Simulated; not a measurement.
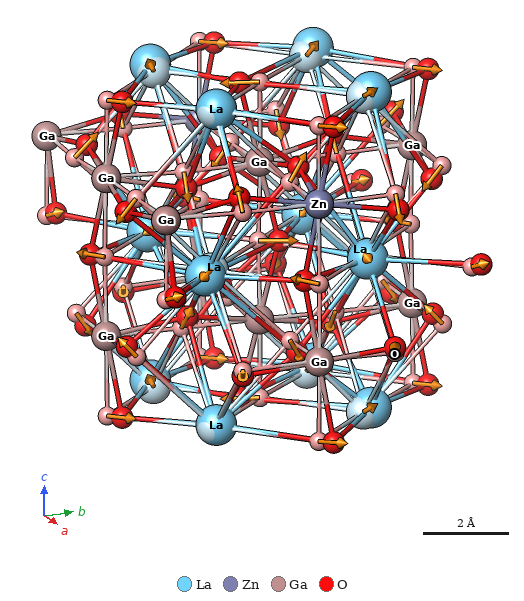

This is a relaxation of a defect cell of composition La$_{8}$ZnGa$_{6}$O$_{24}$. The starting structure is drawn faded, the final one solid; orange arrows show the displacements, magnified 2 times.

The picture is a ball-and-stick view of the atoms within 5.8 Å of the atom that moves most (axes of the cell of the calculation), seen slightly off an axis.

These are results of an electronic-structure code, DFT, PBEsol, PAW, plane waves, not measurements.

The input:
```yaml
crystal:
  lattice:
    - [7.729308, 0.000000, 0.000000]
    - [0.000000, 7.729308, 0.000000]
    - [0.000000, 0.000000, 7.729308]
  atoms:
    - { symbol: La, position: [0.994598, 0.997959, 0.998748] }
    - { symbol: La, position: [0.001531, 0.004624, 0.504527] }
    - { symbol: La, position: [0.995786, 0.498819, 0.994504] }
    - { symbol: La, position: [0.000190, 0.493522, 0.499394] }
    - { symbol: La, position: [0.499758, 0.001982, 0.001847] }
    - { symbol: La, position: [0.505042, 0.000337, 0.499419] }
    - { symbol: La, position: [0.498038, 0.499525, 0.002497] }
    - { symbol: La, position: [0.498765, 0.503751, 0.493772] }
    - { symbol: Zn, position: [0.250355, 0.248986, 0.249979] }
    - { symbol: Ga, position: [0.252092, 0.251852, 0.755601] }
    - { symbol: Ga, position: [0.249159, 0.753254, 0.254505] }
    - { symbol: Ga, position: [0.751125, 0.253204, 0.248607] }
    - { symbol: Ga, position: [0.748911, 0.253483, 0.751953] }
    - { symbol: Ga, position: [0.751282, 0.748202, 0.255874] }
    - { symbol: Ga, position: [0.750545, 0.750398, 0.749223] }
    - { symbol: O, position: [0.248385, 0.252343, 0.995622] }
    - { symbol: O, position: [0.247600, 0.250820, 0.497131] }
    - { symbol: O, position: [0.249696, 0.750796, 0.998441] }
    - { symbol: O, position: [0.248228, 0.746867, 0.498774] }
    - { symbol: O, position: [0.747767, 0.248185, 0.999549] }
    - { symbol: O, position: [0.751577, 0.251718, 0.503359] }
    - { symbol: O, position: [0.749428, 0.745357, 0.001337] }
    - { symbol: O, position: [0.752399, 0.752515, 0.497467] }
    - { symbol: O, position: [0.001919, 0.251592, 0.252544] }
    - { symbol: O, position: [0.005349, 0.251538, 0.752179] }
    - { symbol: O, position: [0.000282, 0.749917, 0.252895] }
    - { symbol: O, position: [0.000535, 0.751821, 0.751367] }
    - { symbol: O, position: [0.502253, 0.250893, 0.245670] }
    - { symbol: O, position: [0.497233, 0.245342, 0.755254] }
    - { symbol: O, position: [0.499301, 0.744359, 0.248799] }
    - { symbol: O, position: [0.500100, 0.750074, 0.755605] }
    - { symbol: O, position: [0.250208, 0.000807, 0.248970] }
    - { symbol: O, position: [0.255910, 0.998877, 0.748304] }
    - { symbol: O, position: [0.247782, 0.501848, 0.254413] }
    - { symbol: O, position: [0.248308, 0.500164, 0.752726] }
    - { symbol: O, position: [0.755960, 0.001875, 0.245913] }
    - { symbol: O, position: [0.751091, 0.996048, 0.751196] }
    - { symbol: O, position: [0.748899, 0.504466, 0.249183] }
    - { symbol: O, position: [0.751182, 0.497805, 0.749745] }
  symmetry: { detect: false }
kpoints:
  mp_grid: { grid: [1, 1, 1], shift: [0.25, 0.25, 0.25] }
hamiltonian:
  xc: pbesol
scf:
  occupations: { method: fermi_dirac, width: 0.01 }
relax:
  f_tol: 0.03
  max_steps: 80
  escape_saddle: false
  adjacent_minimum: "off"
output:
  forces: true
  eigenvalues: true
  populations: true
```

Command:
```bash
dft run in.yaml --threads 8 --pin off --max-ram 13300MiB --runs-dir r --events-out ev --progress --plain
```

> Describe the change and its energy.

The largest moves, 0.49 Å, are those of O20 and O21. O20 goes along [1 2 0]. Largest moves by element: O 0.49 Å, La 0.30 Å, Ga 0.04 Å, Zn 0.01 Å. The cell stays as it was. Near-neighbour distances that change, for instance: La8–O28 2.738 → 3.387 Å, La1–O24 2.774 → 3.389 Å, La3–O38 2.742 → 3.348 Å, La6–O36 2.757 → 3.352 Å. Bond angles that change, for instance: Ga12–O21–Ga13 179.0° → 152.8°, Ga12–O20–Ga13 177.4° → 152.8°, Ga12–O38–Ga14 178.2° → 154.1°. After 8 geometry steps the energy has fallen by 2.680 eV per cell of the calculation. The largest force component goes from 1.2 to 0.019 eV/Å.

Limits of the set-up: the periodic images lie only 7.7 Å apart, so the values are limited by the cell's size.

Run time: the PBEsol relaxation behind this (39 atoms in its input) needed 19 s of wall time on 8 threads of AMD EPYC 9R45. The host was shared, so the time is rough. The program was a development build.
